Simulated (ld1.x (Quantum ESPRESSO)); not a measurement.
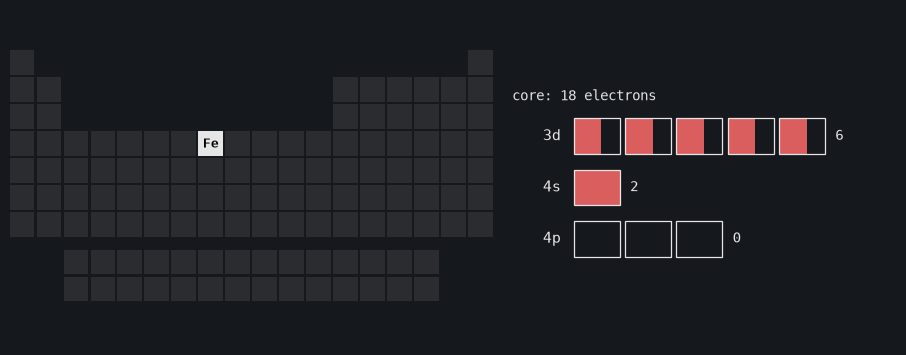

Left, the place of iron in the periodic table; right, the valence shells of the reference configuration: a box for each of the 2l + 1 orbitals, shaded by the share of the shell that is filled, with the electron count at the right.

# Run report: Fe, pseudopotential generation (part 1 of 2)

- system: iron (Fe, Z = 26), core [Ar], reference valence 3d6 4s2 4p0, valence charge 8.
- method: PAW potential, PBEsol, fully relativistic, made with ld1.x (Quantum ESPRESSO) 7.5

## The input
```
 &input
   title='Fe', zed=26., rel=2, dft='PBESOL', iswitch=3,
   config='[Ar] 3d6 4s2 4p0 4f-2', rel_dist='average',
   nld=7, rlderiv=4.10, eminld=-3.0, emaxld=5.0, deld=0.02
 /
 &inputp
   pseudotype=3, lpaw=.true., tm=.true., lloc=-1, rcloc=1.85,
   nlcc=.true., new_core_ps=.true., rcore=1.15,
   which_augfun='PSQ', rmatch_augfun_nc=.true.,
   file_pseudopw='Fe.UPF', file_wfcaegen='ae.wfc', file_wfcncgen='nc.wfc', file_beta='beta', file_chi='chi', file_wfcusgen='us.wfc'
 /
8
4S  1  0   2.00   0.00  2.25  2.65  0.0
4S  1  0   0.00   1.30  2.25  2.65  0.0
4P  2  1   0.00   0.00  2.75  3.80  0.0
4P  2  1   0.00   1.65  2.75  3.80  0.0
3D  3  2   6.00   0.00  1.10  1.25  0.0
3D  3  2   0.00   0.20  1.10  1.25  0.0
4F  4  3  -2.00  -0.20  2.85  3.20  0.0
4F  4  3  -2.00   1.40  2.85  3.20  0.0
 &test
   configts(1)='3d6 4s2 4p0'
 /
```

## Input of the test run
```
 &input
   title='Fe', zed=26., rel=2, dft='PBESOL', iswitch=2,
   config='[Ar] 3d6 4s2 4p0 4f-2', rel_dist='average'
 /
 &test
   file_pseudo='Fe.UPF', nconf=8,
   configts(1)='3d6 4s2 4p0',
   configts(2)='3d6 4s1 4p0',
   configts(3)='3d6 4s0 4p0',
   configts(4)='3d5 4s0 4p0',
   configts(5)='3d6.5 4s1.5 4p0',
   configts(6)='3d4 4s0 4p0',
   configts(7)='3d6 4s0 4p1',
   configts(8)='3d6 4s0 4p2'
 /
```

Hardware: 1 CPU thread, shared host.

Run as:
```bash
ld1.x < Fe.in > Fe.out
```

## Log
```
     Program LD1 v.7.5
     --------------------------- All-electron run ----------------------------

     Fe
     dirac relativistic calculation

     atomic number is 26.00
     dft =PBESOL   lsd =0 sic =0 latt =0  beta=0.20 tr2=1.0E-14
     Exchange-correlation= PBESOL
                           (   1   4  10   8   0   0   0)
     mesh =1191 r(mesh) = 101.18024 a.u. xmin = -7.00 dx = 0.01250
     1 Ry =  13.60569312 eV, c = 137.03599908

     n l j   nl                  e(Ry)          e(Ha)          e(eV)
     Spin orbit split results
     1 0 0.5 1S 1( 2.00)      -513.7688      -256.8844     -6990.1804
     2 0 0.5 2S 1( 2.00)       -60.1664       -30.0832      -818.6053
     2 1 0.5 2P 1( 2.00)       -51.8981       -25.9491      -706.1102
     2 1 1.5 2P 1( 4.00)       -50.9823       -25.4911      -693.6490
     3 0 0.5 3S 1( 2.00)        -6.8901        -3.4451       -93.7448
     3 1 0.5 3P 1( 2.00)        -4.4794        -2.2397       -60.9454
     3 1 1.5 3P 1( 4.00)        -4.3659        -2.1829       -59.4009
     3 2 1.5 3D 1( 2.40)        -0.5601        -0.2801        -7.6209
     3 2 2.5 3D 1( 3.60)        -0.5489        -0.2745        -7.4686
     4 0 0.5 4S 1( 2.00)        -0.3903        -0.1951        -5.3100
     4 1 0.5 4P 1( 0.00)        -0.0977        -0.0489        -1.3297
     4 1 1.5 4P 1( 0.00)        -0.0944        -0.0472        -1.2844
     Averaged results
     1 0     1S 1( 2.00)      -513.7688      -256.8844     -6990.1804
     2 0     2S 1( 2.00)       -60.1664       -30.0832      -818.6053
     2 1     2P 1( 6.00)       -51.2876       -25.6438      -697.8027
     3 0     3S 1( 2.00)        -6.8901        -3.4451       -93.7448
     3 1     3P 1( 6.00)        -4.4037        -2.2019       -59.9157
     3 2     3D 1( 6.00)        -0.5534        -0.2767        -7.5295
     4 0     4S 1( 2.00)        -0.3903        -0.1951        -5.3100
     4 1     4P 1( 0.00)        -0.0955        -0.0478        -1.2995

     final scf error:  1.0E-15 reached in  33 iterations

     Etot =   -2542.578288 Ry,   -1271.289144 Ha,  -34593.539927 eV

     Ekin =    2577.621347 Ry,    1288.810673 Ha,   35070.325031 eV
     Encl =   -6087.791793 Ry,   -3043.895896 Ha,  -82828.626929 eV
     Eh   =    1076.328776 Ry,     538.164388 Ha,   14644.199029 eV
     Exc  =    -108.736618 Ry,     -54.368309 Ha,   -1479.437058 eV

     normalization and overlap integrals

     s(1S/1S) =  1.000000  <r> =   0.0585  <r2> =    0.0046  r(max) =   0.0385
     s(2S/2S) =  1.000000  <r> =   0.2670  <r2> =    0.0842  r(max) =   0.2213
     s(2P/2P) =  1.000000  <r> =   0.2336  <r2> =    0.0672  r(max) =   0.1790
     s(2P/2P) =  1.000000  <r> =   0.2366  <r2> =    0.0688  r(max) =   0.1812
     s(3S/3S) =  1.000000  <r> =   0.8112  <r2> =    0.7603  r(max) =   0.6990
     s(3P/3P) =  1.000000  <r> =   0.8519  <r2> =    0.8571  r(max) =   0.7078
     s(3P/3P) =  1.000000  <r> =   0.8614  <r2> =    0.8763  r(max) =   0.7167
     s(3D/3D) =  1.000000  <r> =   1.1371  <r2> =    1.7518  r(max) =   0.7078
     s(3D/3D) =  1.000000  <r> =   1.1442  <r2> =    1.7758  r(max) =   0.7078
     s(4S/4S) =  1.000000  <r> =   2.9756  <r2> =   10.3113  r(max) =   2.4095
     s(4P/4P) =  1.000000  <r> =   4.3765  <r2> =   23.1746  r(max) =   3.2524
     s(4P/4P) =  1.000000  <r> =   4.4343  <r2> =   23.7956  r(max) =   3.2933

     ------------------------ End of All-electron run ------------------------

     --------------------- Generating PAW atomic setup --------------------

      Generating local potential from pseudized AE potential:
      Matching radius rcloc =   1.8500

      Local pseudo, rcloc= 1.853 Estimated cut-off energy=     7.17 Ry

      Computing core charge for nlcc:

       r > 1.15 : true rho core
      Core charge pseudized with two Bessel functions
      Integrated core pseudo-charge :   9.83

     Fully relativistic calculation: |psi|^2

     Wfc 4S LC norm =  0.99996938 SC norm =  0.00003011 missing  0.00000052
     Speed at rcutus      0.401 a.u.,  v/c =  0.002924,  (v/c)^2 =  0.00000855

     Wfc 4P LC norm =  0.99998589 SC norm =  0.00001405 missing  0.00000006
     Speed at rcutus      0.250 a.u.,  v/c =  0.001823,  (v/c)^2 =  0.00000332

     Wfc 4P LC norm =  0.99998624 SC norm =  0.00001225 missing  0.00000151
     Speed at rcutus      0.251 a.u.,  v/c =  0.001830,  (v/c)^2 =  0.00000335

     Wfc 3D LC norm =  0.99981113 SC norm =  0.00018887 missing  0.00000000
     Speed at rcutus      1.397 a.u.,  v/c =  0.010191,  (v/c)^2 =  0.00010386

     Wfc 3D LC norm =  0.99981269 SC norm =  0.00018728 missing  0.00000003
     Speed at rcutus      1.400 a.u.,  v/c =  0.010217,  (v/c)^2 =  0.00010438
      Wfc-us  4S rcutus= 2.630  Estimated cut-off energy=     6.59 Ry
      Wfc-us  4S rcutus= 2.630  Estimated cut-off energy=    11.15 Ry
      Wfc-us  4P rcutus= 3.826  Estimated cut-off energy=     5.22 Ry
      Wfc-us  4P rcutus= 3.826  Estimated cut-off energy=     5.21 Ry
      Wfc-us  4P rcutus= 3.826  Estimated cut-off energy=    11.45 Ry
      Wfc-us  4P rcutus= 3.826  Estimated cut-off energy=    11.41 Ry
      Wfc-us  3D rcutus= 1.242  Estimated cut-off energy=    74.32 Ry
      Wfc-us  3D rcutus= 1.242  Estimated cut-off energy=    74.30 Ry
      Wfc-us  3D rcutus= 1.242  Estimated cut-off energy=    78.70 Ry
      Wfc-us  3D rcutus= 1.242  Estimated cut-off energy=    78.55 Ry
      Wfc-us  4F rcutus= 3.212  Estimated cut-off energy=    13.24 Ry
      Wfc-us  4F rcutus= 3.212  Estimated cut-off energy=    13.24 Ry
      Wfc-us  4F rcutus= 3.212  Estimated cut-off energy=    14.61 Ry
      Wfc-us  4F rcutus= 3.212  Estimated cut-off energy=    14.61 Ry

     Required augmentation: PSQ   radius:    3.800000
      Problem with multipole 11  3: 11  3 l3=  6     -0.0000101
      Problem with multipole 11  3: 12  3 l3=  6     -0.0000100
      Problem with multipole 12  3: 12  3 l3=  6     -0.0000100

     Q pseudized with Bessel functions
     Expected ecutrho=     404.9944 due to l1=  2   l2=  2

     Estimated PAW energy = -138.721279 Ryd

     The PAW screened D coefficients
     0.95481     1.05097     0.00000     0.00000     0.00000     0.00000
     0.00000     0.00000     0.00000     0.00000     0.00000     0.00000
     0.00000     0.00000
     1.05097     1.19541     0.00000     0.00000     0.00000     0.00000
     0.00000     0.00000     0.00000     0.00000     0.00000     0.00000
     0.00000     0.00000
     0.00000     0.00000     0.15520     0.00000     0.25163     0.00000
     0.00000     0.00000     0.00000     0.00000     0.00000     0.00000
     0.00000     0.00000
     0.00000     0.00000     0.00000     0.15329     0.00000     0.24721
     0.00000     0.00000     0.00000     0.00000     0.00000     0.00000
     0.00000     0.00000
     0.00000     0.00000     0.25163     0.00000     0.35088     0.00000
     0.00000     0.00000     0.00000     0.00000     0.00000     0.00000
     0.00000     0.00000
     0.00000     0.00000     0.00000     0.24721     0.00000     0.35436
     0.00000     0.00000     0.00000     0.00000     0.00000     0.00000
     0.00000     0.00000
     0.00000     0.00000     0.00000     0.00000     0.00000     0.00000
    -3.42605     0.00000    -2.09352     0.00000     0.00000     0.00000
     0.00000     0.00000
     0.00000     0.00000     0.00000     0.00000     0.00000     0.00000
     0.00000    -3.40244     0.00000    -2.08545     0.00000     0.00000
     0.00000     0.00000
     0.00000     0.00000     0.00000     0.00000     0.00000     0.00000
    -2.09352     0.00000    -1.27631     0.00000     0.00000     0.00000
     0.00000     0.00000
     0.00000     0.00000     0.00000     0.00000     0.00000     0.00000
     0.00000    -2.08545     0.00000    -1.27536     0.00000     0.00000
     0.00000     0.00000
     0.00000     0.00000     0.00000     0.00000     0.00000     0.00000
     0.00000     0.00000     0.00000     0.00000    -0.00031     0.00000
    -0.00434     0.00000
     0.00000     0.00000     0.00000     0.00000     0.00000     0.00000
     0.00000     0.00000     0.00000     0.00000     0.00000    -0.00026
     0.00000    -0.00433
     0.00000     0.00000     0.00000     0.00000     0.00000     0.00000
     0.00000     0.00000     0.00000     0.00000    -0.00434     0.00000
    -0.00002     0.00000
     0.00000     0.00000     0.00000     0.00000     0.00000     0.00000
     0.00000     0.00000     0.00000     0.00000     0.00000    -0.00433
     0.00000    -0.00001

     The PAW descreened D coefficients (US)
     0.33350     0.25155     0.00000     0.00000     0.00000     0.00000
     0.00000     0.00000     0.00000     0.00000     0.00000     0.00000
     0.00000     0.00000
     0.25155     0.19767     0.00000     0.00000     0.00000     0.00000
     0.00000     0.00000     0.00000     0.00000     0.00000     0.00000
     0.00000     0.00000
     0.00000     0.00000     0.02061     0.00000     0.03121     0.00000
     0.00000     0.00000     0.00000     0.00000     0.00000     0.00000
     0.00000     0.00000
     0.00000     0.00000     0.00000     0.02004     0.00000     0.03453
     0.00000     0.00000     0.00000     0.00000     0.00000     0.00000
     0.00000     0.00000
     0.00000     0.00000     0.03121     0.00000    -0.11083     0.00000
     0.00000     0.00000     0.00000     0.00000     0.00000     0.00000
     0.00000     0.00000
     0.00000     0.00000     0.00000     0.03453     0.00000    -0.12054
     0.00000     0.00000     0.00000     0.00000     0.00000     0.00000
     0.00000     0.00000
     0.00000     0.00000     0.00000     0.00000     0.00000     0.00000
    -0.98482     0.00000    -0.36550     0.00000     0.00000     0.00000
     0.00000     0.00000
     0.00000     0.00000     0.00000     0.00000     0.00000     0.00000
     0.00000    -0.99823     0.00000    -0.20199     0.00000     0.00000
     0.00000     0.00000
     0.00000     0.00000     0.00000     0.00000     0.00000     0.00000
    -0.36550     0.00000    -0.44558     0.00000     0.00000     0.00000
     0.00000     0.00000
     0.00000     0.00000     0.00000     0.00000     0.00000     0.00000
     0.00000    -0.20199     0.00000    -0.37731     0.00000     0.00000
     0.00000     0.00000
     0.00000     0.00000     0.00000     0.00000     0.00000     0.00000
     0.00000     0.00000     0.00000     0.00000     0.04840     0.00000
     0.05029     0.00000
     0.00000     0.00000     0.00000     0.00000     0.00000     0.00000
     0.00000     0.00000     0.00000     0.00000     0.00000     0.04787
     0.00000     0.04994
     0.00000     0.00000     0.00000     0.00000     0.00000     0.00000
     0.00000     0.00000     0.00000     0.00000     0.05029     0.00000
     0.06746     0.00000
     0.00000     0.00000     0.00000     0.00000     0.00000     0.00000
     0.00000     0.00000     0.00000     0.00000     0.00000     0.04994
     0.00000     0.06740

     ------------------- End of pseudopotential generation -------------------

     --------------------------- All-electron run ----------------------------

     Fe
     dirac relativistic calculation

     atomic number is 26.00
     dft = SLA  PW   PSX  PSC   lsd =0 sic =0 latt =0  beta=0.20 tr2=1.0E-14
     Exchange-correlation=  SLA  PW   PSX  PSC
                           (   1   4  10   8   0   0   0)
     mesh =1191 r(mesh) = 101.18024 a.u. xmin = -7.00 dx = 0.01250
     1 Ry =  13.60569312 eV, c = 137.03599908

     n l j   nl                  e(Ry)          e(Ha)          e(eV)
     Spin orbit split results
     1 0 0.5 1S 1( 2.00)      -513.7688      -256.8844     -6990.1804
     2 0 0.5 2S 1( 2.00)       -60.1664       -30.0832      -818.6053
     2 1 0.5 2P 1( 2.00)       -51.8981       -25.9491      -706.1102
     2 1 1.5 2P 1( 4.00)       -50.9823       -25.4911      -693.6490
     3 0 0.5 3S 1( 2.00)        -6.8901        -3.4451       -93.7448
     3 1 0.5 3P 1( 2.00)        -4.4794        -2.2397       -60.9454
     3 1 1.5 3P 1( 4.00)        -4.3659        -2.1829       -59.4009
     3 2 1.5 3D 1( 2.40)        -0.5601        -0.2801        -7.6209
     3 2 2.5 3D 1( 3.60)        -0.5489        -0.2745        -7.4686
     4 0 0.5 4S 1( 2.00)        -0.3903        -0.1951        -5.3100
     4 1 0.5 4P 1( 0.00)        -0.0977        -0.0489        -1.3297
     4 1 1.5 4P 1( 0.00)        -0.0944        -0.0472        -1.2844
     Averaged results
     1 0     1S 1( 2.00)      -513.7688      -256.8844     -6990.1804
     2 0     2S 1( 2.00)       -60.1664       -30.0832      -818.6053
     2 1     2P 1( 6.00)       -51.2876       -25.6438      -697.8027
     3 0     3S 1( 2.00)        -6.8901        -3.4451       -93.7448
     3 1     3P 1( 6.00)        -4.4037        -2.2019       -59.9157
     3 2     3D 1( 6.00)        -0.5534        -0.2767        -7.5295
     4 0     4S 1( 2.00)        -0.3903        -0.1951        -5.3100
     4 1     4P 1( 0.00)        -0.0955        -0.0478        -1.2995

     final scf error:  1.0E-15 reached in  33 iterations

     Etot =   -2542.578288 Ry,   -1271.289144 Ha,  -34593.539927 eV

     Ekin =    2577.621347 Ry,    1288.810673 Ha,   35070.325031 eV
     Encl =   -6087.791793 Ry,   -3043.895896 Ha,  -82828.626929 eV
     Eh   =    1076.328776 Ry,     538.164388 Ha,   14644.199029 eV
     Exc  =    -108.736618 Ry,     -54.368309 Ha,   -1479.437058 eV

     normalization and overlap integrals

     s(1S/1S) =  1.000000  <r> =   0.0585  <r2> =    0.0046  r(max) =   0.0385
     s(2S/2S) =  1.000000  <r> =   0.2670  <r2> =    0.0842  r(max) =   0.2213
     s(2P/2P) =  1.000000  <r> =   0.2336  <r2> =    0.0672  r(max) =   0.1790
     s(2P/2P) =  1.000000  <r> =   0.2366  <r2> =    0.0688  r(max) =   0.1812
     s(3S/3S) =  1.000000  <r> =   0.8112  <r2> =    0.7603  r(max) =   0.6990
     s(3P/3P) =  1.000000  <r> =   0.8519  <r2> =    0.8571  r(max) =   0.7078
     s(3P/3P) =  1.000000  <r> =   0.8614  <r2> =    0.8763  r(max) =   0.7167
     s(3D/3D) =  1.000000  <r> =   1.1371  <r2> =    1.7518  r(max) =   0.7078
     s(3D/3D) =  1.000000  <r> =   1.1442  <r2> =    1.7758  r(max) =   0.7078
     s(4S/4S) =  1.000000  <r> =   2.9756  <r2> =   10.3113  r(max) =   2.4095
     s(4P/4P) =  1.000000  <r> =   4.3765  <r2> =   23.1746  r(max) =   3.2524
     s(4P/4P) =  1.000000  <r> =   4.4343  <r2> =   23.7956  r(max) =   3.2933

     ------------------------ End of All-electron run ------------------------

     Computing logarithmic derivative in   4.09871
     Computing logarithmic derivative in   4.09871
     Computing the partial wave expansion
     R is outside the sphere for l=    0 j= 0.50
     R is outside the sphere for l=    0 j= 0.50
     R is outside the sphere for l=    1 j= 0.50
     R is outside the sphere for l=    1 j= 0.50
     R is outside the sphere for l=    1 j= 1.50
     R is outside the sphere for l=    1 j= 1.50
     R is outside the sphere for l=    2 j= 1.50
     R is outside the sphere for l=    2 j= 1.50
     R is outside the sphere for l=    2 j= 2.50
     R is outside the sphere for l=    2 j= 2.50
     R is outside the sphere for l=    3 j= 2.50
     R is outside the sphere for l=    3 j= 2.50
     R is outside the sphere for l=    3 j= 3.50
     R is outside the sphere for l=    3 j= 3.50

     ---------------------- Testing the pseudopotential ----------------------

     Fe
     dirac relativistic calculation

     atomic number is 26.00   valence charge is  8.00
     dft = SLA  PW   PSX  PSC   lsd =0 sic =0 latt =0  beta=0.20 tr2=1.0E-14
     mesh =1191 r(mesh) = 101.18024 xmin = -7.00 dx = 0.01250

     n l  j  nl             e AE (Ry)       e PS (Ry)    De AE-PS (Ry)
     3 2 1.5 3D   1( 2.40)       -0.56012       -0.56013        0.00000
     3 2 2.5 3D   1( 3.60)       -0.54893       -0.54894        0.00000
     1 0 0.5 4S   1( 2.00)       -0.39027       -0.39028        0.00000
     2 1 0.5 4P   1( 0.00)       -0.09773       -0.09773        0.00000
     2 1 1.5 4P   1( 0.00)       -0.09440       -0.09440        0.00000

     eps = 2.5E-16  iter =  4

     Etot =   -2542.578288 Ry,   -1271.289144 Ha,  -34593.539927 eV
     Etotps =  -138.721287 Ry,     -69.360643 Ha,   -1887.399258 eV

     Ekin =      89.464619 Ry,      44.732310 Ha,    1217.228152 eV
     Encl =    -159.782043 Ry,     -79.891021 Ha,   -2173.945438 eV
     Ehrt =      40.332751 Ry,      20.166375 Ha,     548.755026 eV
     Ecxc =    -108.736614 Ry,     -54.368307 Ha,   -1479.436998 eV
     (Ecc =     -18.386911 Ry,      -9.193456 Ha,    -250.166669 eV)

     ---------------------- End of pseudopotential test ----------------------
```

## Output of the test run (extracts)
```
     ---------------------- Testing the pseudopotential ----------------------

     Fe
     dirac relativistic calculation

     atomic number is 26.00   valence charge is  8.00
     dft =SLA  PW   PSX  PSC   lsd =0 sic =0 latt =0  beta=0.20 tr2=1.0E-14
     mesh =1191 r(mesh) = 101.18024 xmin = -7.00 dx = 0.01250

     n l  j  nl             e AE (Ry)       e PS (Ry)    De AE-PS (Ry)
     3 2 1.5 3D   1( 2.40)       -0.56012       -0.56013        0.00000
     3 2 2.5 3D   1( 3.60)       -0.54893       -0.54894        0.00000
     1 0 0.5 4S   1( 2.00)       -0.39027       -0.39028        0.00000
     2 1 0.5 4P   1( 0.00)       -0.09773       -0.09773        0.00000
     2 1 1.5 4P   1( 0.00)       -0.09440       -0.09440        0.00000

     eps = 2.5E-16  iter =  4

     Etot =   -2542.578288 Ry,   -1271.289144 Ha,  -34593.539927 eV
     Etotps =  -138.721287 Ry,     -69.360643 Ha,   -1887.399258 eV

     Ekin =      89.464619 Ry,      44.732310 Ha,    1217.228152 eV
     Encl =    -159.782043 Ry,     -79.891021 Ha,   -2173.945438 eV
     Ehrt =      40.332751 Ry,      20.166375 Ha,     548.755026 eV
     Ecxc =    -108.736614 Ry,     -54.368307 Ha,   -1479.436998 eV
     (Ecc =     -18.386911 Ry,      -9.193456 Ha,    -250.166669 eV)

     ---------------------- End of pseudopotential test ----------------------

     ---------------------- Testing the pseudopotential ----------------------

     Fe
     dirac relativistic calculation

     atomic number is 26.00   valence charge is  8.00
     dft =SLA  PW   PSX  PSC   lsd =0 sic =0 latt =0  beta=0.20 tr2=1.0E-14
     mesh =1191 r(mesh) = 101.18024 xmin = -7.00 dx = 0.01250

     n l  j  nl             e AE (Ry)       e PS (Ry)    De AE-PS (Ry)
     3 2 1.5 3D   1( 2.40)       -1.18157       -1.18059       -0.00099
     3 2 2.5 3D   1( 3.60)       -1.17021       -1.16924       -0.00098
     1 0 0.5 4S   1( 1.00)       -0.90588       -0.90610        0.00021
     2 1 0.5 4P   1( 0.00)       -0.54020       -0.54166        0.00145
     2 1 1.5 4P   1( 0.00)       -0.53407       -0.53396       -0.00011

     eps = 2.3E-15  iter = 14

     Etot =   -2541.935543 Ry,   -1270.967772 Ha,  -34584.794940 eV
     Etotps =  -138.078466 Ry,     -69.039233 Ha,   -1878.653230 eV
     dEtot_ae =       0.642745 Ry
     dEtot_ps =       0.642821 Ry,   Delta E=      -0.000077 Ry

     Ekin =      89.037151 Ry,      44.518576 Ha,    1211.412160 eV
     Encl =    -154.457315 Ry,     -77.228657 Ha,   -2101.498826 eV
     Ehrt =      35.712736 Ry,      17.856368 Ha,     485.896528 eV
     Ecxc =    -108.371038 Ry,     -54.185519 Ha,   -1474.463092 eV
     (Ecc =     -18.386911 Ry,      -9.193456 Ha,    -250.166669 eV)

     ---------------------- End of pseudopotential test ----------------------
```

(Continued in part 2.) Outcome of the run: generated, with a spurious state above the valence levels.

The run behind this needed 3 s of wall time on one thread (processor not recorded).
